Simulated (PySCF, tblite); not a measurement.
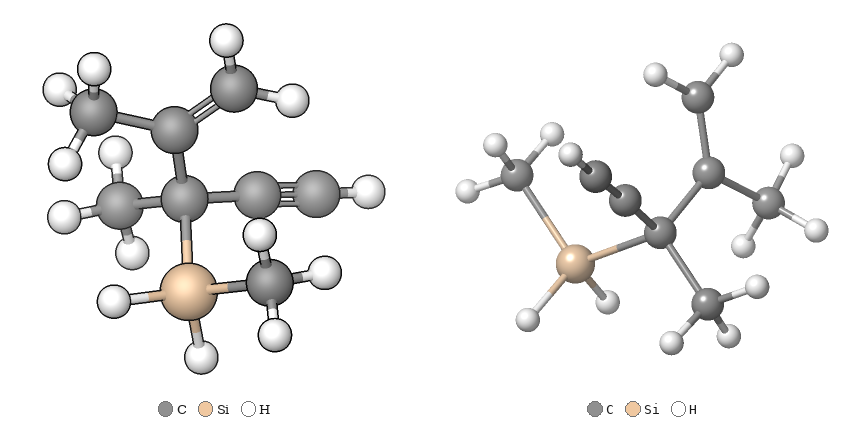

The same structure drawn twice, from different directions.

The computed structure is the end point of a GFN2-xTB optimisation. A GFN2-xTB frequency run at this geometry shows a minimum.

What does the picture show?

The molecule is C8H14Si. Its SMILES string is `C#C[C@@](C)([SiH2]C)C(=C)C`. It has no ring. Among its groups: alkene, alkyne, Si–H bond. This geometry has C1 symmetry. Coordination: 2 C linear; 4 C tetrahedral; 1 Si tetrahedral; 2 C trigonal planar.

More results for the same structure follow; atom numbers are the same in all pictures, views and colours differ.

## Shape

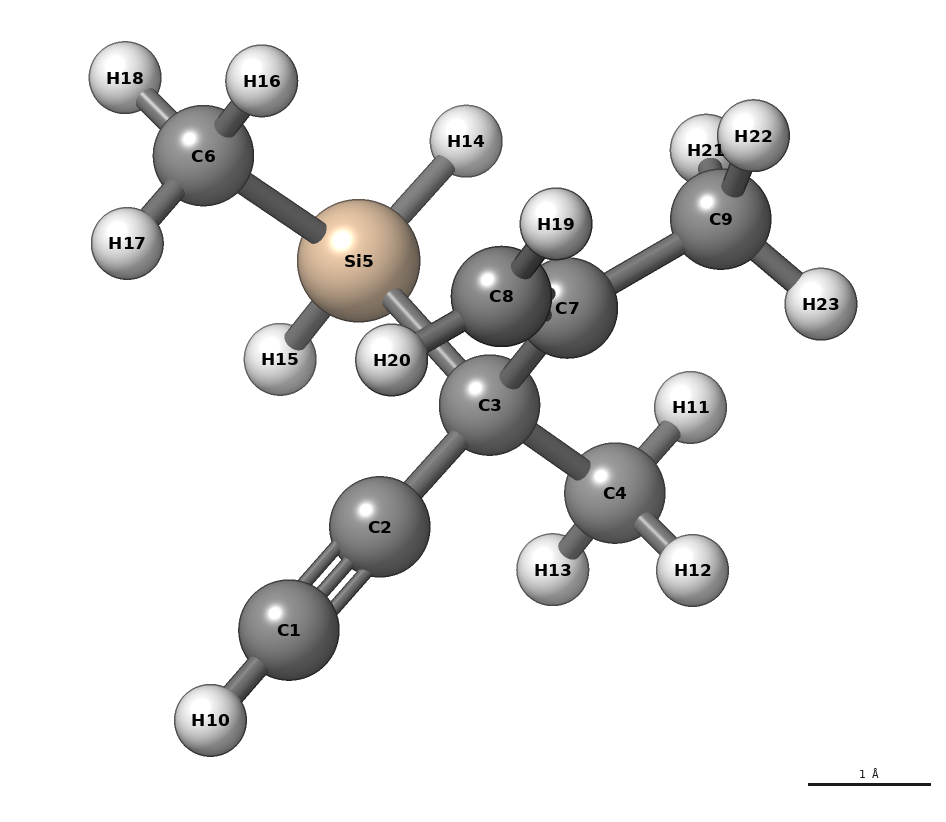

The atoms are numbered. A GFN2-xTB frequency run at this geometry shows a minimum.

List the bonds and their lengths. Leave out bonds to hydrogen.

```tsv
bond	length (Å)	order
C1–C2	1.198	triple
C2–C3	1.450	single
C3–C4	1.534	single
C3–Si5	1.937	single
C3–C7	1.509	single
Si5–C6	1.892	single
C7–C8	1.326	double
C7–C9	1.499	single
```

## NMR shielding

The questions are on isotropic NMR shieldings of the C atoms. A GFN2-xTB frequency run at this geometry shows a minimum. Properties computed with GIAO PBE0/pcSseg-1 NMR shielding, non-relativistic, gas phase (PySCF 2.14.0).

Which C atom is the most shielded (lowest chemical shift)?

C6 (195.5 ppm).

Which C atom is the least shielded (highest chemical shift)?

C7 (34.9 ppm).

How wide is the range of C shifts?

160.6 ppm.

Give the isotropic NMR shieldings of the C atoms atom by atom.

```csv
atom,σ (ppm)
C1,107.7
C2,92.4
C3,156.5
C4,161.8
C6,195.5
C7,34.9
C8,66.7
C9,163.8
```

## Electronic properties

A GFN2-xTB frequency run at this geometry shows a minimum. Method: PBE0/pcSseg-1, gas phase (PySCF 2.14.0).

Give the HOMO energy (Kohn–Sham orbital) at this level.

−6.84 eV.

Give the HOMO–LUMO gap at this level.

7.13 eV.

What is the dipole moment?

0.63 D.

## Charges

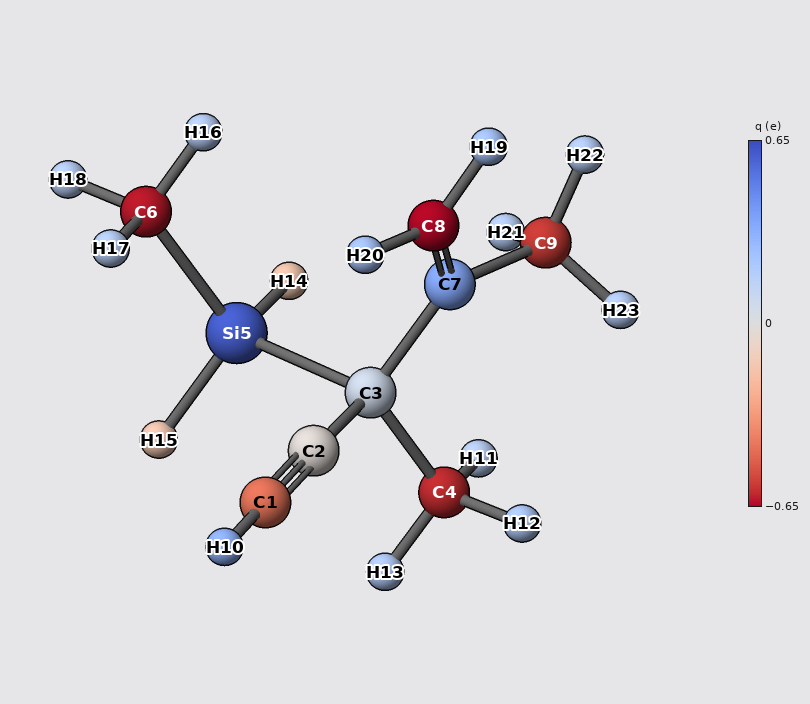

Atoms are coloured by their ESP-fitted charges. A GFN2-xTB frequency run at this geometry shows a minimum. Properties computed with PBE0/pcSseg-1, gas phase (PySCF 2.14.0).

Give the ESP-fitted charges atom by atom.

```
atom  value (e)
  C1      −0.43
  C2      −0.02
  C3       0.06
  C4      −0.60
 Si5       0.59
  C6      −0.62
  C7       0.34
  C8      −0.64
  C9      −0.57
 H10       0.29
 H11       0.15
 H12       0.18
 H13       0.18
 H14      −0.15
 H15      −0.14
 H16       0.15
 H17       0.15
 H18       0.16
 H19       0.21
 H20       0.21
 H21       0.15
 H22       0.16
 H23       0.16
```

The geometry is semi-empirical. Around Si such bond lengths and angles can be off by a tenth of an ångström or more and by several degrees, and values that hang on the shape move with them.

Wall-clock times with 23 atoms in the input: PBE0/pcSseg-1 NMR shielding in PySCF, 2 min, on one thread of Arm Neoverse N1. The times give a sense of scale. The hosts were shared with other jobs, which can slow a run.
